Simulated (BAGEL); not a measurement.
**C4H2Li2 ((LiCCH)2 ring) at HF/STO-3G (density fitting with qzvpp-jkfit)**

Aim: the electronic atomisation energy of C4H2Li2 ((LiCCH)2 ring) at HF/STO-3G (density fitting with qzvpp-jkfit), from 4 runs. 

The results are computed with BAGEL 1.2.2.

12 further runs of the same task are left out: 12 set aside as unsound or not needed.

### 1 The system as given

C4H2Li2 has 8 atoms, charge 0, and is taken as a singlet. Geometry: a GFN2-xTB relaxation, a rough one for these elements and not checked as a minimum.

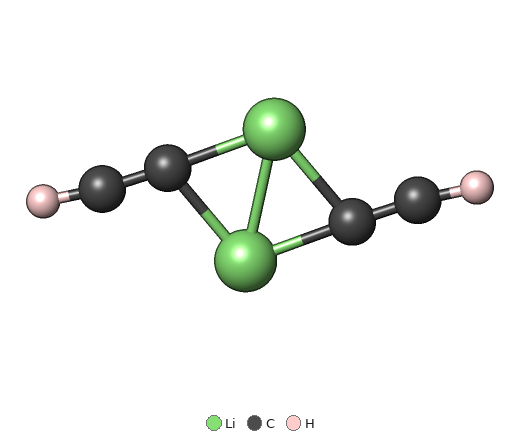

The structure, seen from a chosen angle (lithium green, carbon dark grey, hydrogen pink).

### 2 A single-point energy at HF/STO-3G (density fitting with qzvpp-jkfit)

input.json

```json
{ "bagel": [

{
  "title": "molecule",
  "basis": "sto-3g",
  "df_basis": "qzvpp-jkfit",
  "angstrom": "true",
  "geometry": [
    { "atom": "Li", "xyz": [       0.559100,       0.366900,      -1.018760 ] },
    { "atom": "C", "xyz": [       1.266240,       0.455480,       1.005590 ] },
    { "atom": "C", "xyz": [       2.382530,       0.925910,       1.043930 ] },
    { "atom": "Li", "xyz": [      -0.568960,      -0.343170,       1.019480 ] },
    { "atom": "C", "xyz": [      -1.272820,      -0.440190,      -1.007110 ] },
    { "atom": "C", "xyz": [      -2.378110,      -0.936180,      -1.043430 ] },
    { "atom": "H", "xyz": [       3.354530,       1.326520,       1.188390 ] },
    { "atom": "H", "xyz": [      -3.342510,      -1.355260,      -1.188090 ] }
  ]
},

{
  "title": "hf"
},

{
  "title": "print",
  "file": "orbitals.molden",
  "orbitals": "true"
}

]}
```

On the command line:

```
$ BAGEL_NUM_THREADS=1 BAGEL input.json > input.out
```

What it wrote:

```text
* using 1 threads per process

  ===============================================================
  ===============================================================

  *** Geometry ***

  { "atom" : "Li", "xyz" : [      1.056546,      0.693341,     -1.925177 ] },
  { "atom" : "C", "xyz" : [      2.392847,      0.860732,      1.900290 ] },
  { "atom" : "C", "xyz" : [      4.502329,      1.749716,      1.972742 ] },
  { "atom" : "Li", "xyz" : [     -1.075179,     -0.648497,      1.926538 ] },
  { "atom" : "C", "xyz" : [     -2.405281,     -0.831839,     -1.903162 ] },
  { "atom" : "C", "xyz" : [     -4.493977,     -1.769124,     -1.971797 ] },
  { "atom" : "H", "xyz" : [      6.339143,      2.506759,      2.245732 ] },
  { "atom" : "H", "xyz" : [     -6.316428,     -2.561070,     -2.245165 ] },

  Number of auxiliary basis functions:      438

  Since a DF basis is specified, we compute 2- and 3-index integrals:
    o Being stored without compression. Storage requirement is 0.004 GB

  Number of basis functions:       32
  Number of electrons      :       32

    * METHOD: MOLECULE                             0.13

  *** RHF ***

  === Nuclear Repulsion ===
    94.8537753966

      * DIIS with orbital gradients will be used.

  === RHF iteration (sto-3g) ===
      0       -165.27450935          0.01539670           0.01
      1       -165.31412478          0.01200476           0.01
      2       -165.34332478          0.00203481           0.01
      3       -165.34498987          0.00021691           0.01
      4       -165.34502194          0.00009330           0.01
      5       -165.34502961          0.00003692           0.01
      6       -165.34503097          0.00000766           0.01
      7       -165.34503102          0.00000267           0.01
      8       -165.34503102          0.00000073           0.01
      9       -165.34503102          0.00000020           0.01
     10       -165.34503102          0.00000009           0.01
     11       -165.34503102          0.00000002           0.01
     12       -165.34503102          0.00000001           0.02
    * SCF iteration converged.

    * Permanent dipole moment:
           (   -0.001762,     0.000995,    -0.002039) a.u.

    * METHOD: HF                                   0.25

    * METHOD: PRINT                                0.00

  ===============================================================
```

Run time: 0.54 s. Hardware: 1 thread of Arm Neoverse V2, shared host.

### 3 The C atom at the same level

calc.json

```json
{ "bagel": [

{
  "title": "molecule",
  "basis": "sto-3g",
  "df_basis": "qzvpp-jkfit",
  "angstrom": "true",
  "geometry": [
    { "atom": "C", "xyz": [       0.000000,       0.000000,       0.000000 ] }
  ]
},

{
  "title": "uhf",
  "nopen": 2
},

{
  "title": "print",
  "file": "orbitals.molden",
  "orbitals": "true"
}

]}
```

Run the same way, it converges to -37.19852 Eh (log not shown).

### 4 The H atom, same level

job.json

```json
{ "bagel": [

{
  "title": "molecule",
  "basis": "sto-3g",
  "df_basis": "qzvpp-jkfit",
  "angstrom": true,
  "geometry": [
    { "atom": "H", "xyz": [    0.000000,    0.000000,    0.000000 ] }
  ]
},
{ "title": "uhf", "nopen": 1 },
{ "title": "print", "file": "orbitals.molden", "orbitals": true }

]}
```

Run the same way, it converges to -0.46658 Eh (log not shown).

### 5 The Li atom, same level

hf.json

```json
{ "bagel" : [

{
  "title" : "molecule",
  "basis" : "sto-3g",
  "df_basis" : "qzvpp-jkfit",
  "angstrom" : true,
  "geometry" : [
    { "atom" : "Li", "xyz" : [       0.000000,       0.000000,       0.000000 ] }
  ]
},

{ "title" : "uhf", "nopen" : 1 },

{ "title" : "print", "file" : "orbitals.molden", "orbitals" : true }

]}
```

Run the same way, it converges to -7.31560 Eh (log not shown).

### 6 Outcome

Level: HF/STO-3G (density fitting with qzvpp-jkfit).

| quantity | value |
| --- | --- |
| molecule: total energy | -165.34503 Eh |
| molecule: dipole moment | 0.01 D |
| molecule: HOMO energy | -8.43 eV |
| molecule: LUMO energy | 3.50 eV |
| molecule: HOMO–LUMO gap | 11.93 eV |
| C atom: total energy | -37.19852 Eh |
| C atom: dipole moment | 0.00 D |
| C atom: ⟨S²⟩ | 2.000 |
| H atom: total energy | -0.46658 Eh |
| H atom: dipole moment | 0.00 D |
| H atom: ⟨S²⟩ | 0.750 |
| Li atom: total energy | -7.31560 Eh |
| Li atom: dipole moment | 0.00 D |
| Li atom: ⟨S²⟩ | 0.750 |
| electronic atomisation energy | 26.846 eV |

In words: Taking the molecule apart into free atoms costs 26.85 eV (619 kcal/mol), before zero-point energy and without spin-orbit coupling. Hartree–Fock lacks the correlation of the bonding pairs, which as a rule makes this value much too low; in minimal bases other errors can mask that. In a minimal basis such a difference can be off by several eV, whatever the method.
